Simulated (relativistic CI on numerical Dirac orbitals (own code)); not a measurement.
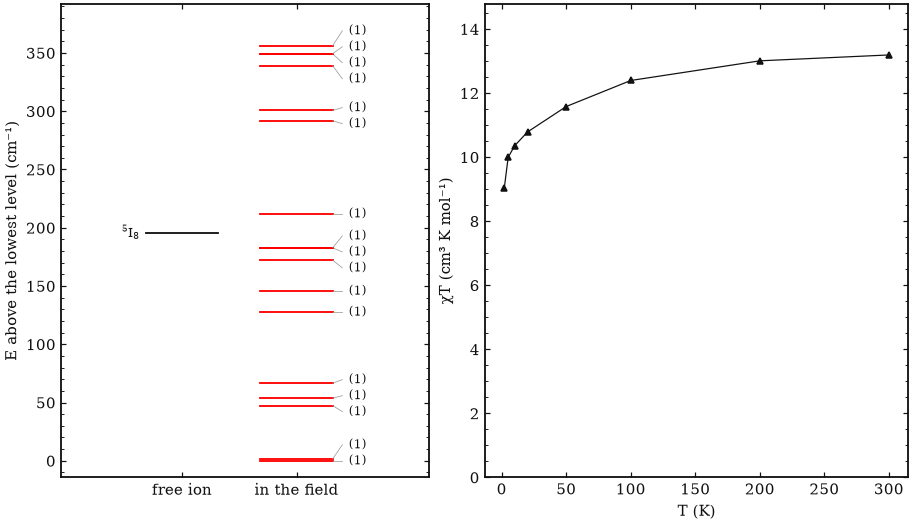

Cf²⁺ (5f¹⁰) in a field of C2v symmetry with B20 = 680, B22 = −180, B40 = 170, B42 = 250, B44 = 600, B60 = 50, B62 = 320, B64 = −350, B66 = −830 cm⁻¹ (Wybourne parameters). Labels give the double-group representation and, in brackets, the degeneracy; the lowest 17 of 1001 levels are drawn. Computed by relativistic CI on Dirac orbitals, KLI exchange-only orbitals, Breit term, model QED, valence Slater integrals scaled by 0.8 (radial Dirac CI code). One open-shell configuration in a parametric field without covalency; powder susceptibility by Van Vleck's formula.

Describe the ground state and the magnetism.

The free ion's lowest level is ⁵I₈. The ground level is a singlet, with total spin S = 1.80 and J = 8.00 (from expectation values). The next level lies at 1.6 cm⁻¹. The field lowers the ground state by 196 cm⁻¹ against the free ion. χT is 9.04 cm³ K mol⁻¹ at 2 K, 11.6 at 50 K and 13.2 at 300 K, an effective moment of 10.27 μB at room temperature.

Caveat: the configuration is the one typed, which at low charge need not be the free ion's ground configuration.
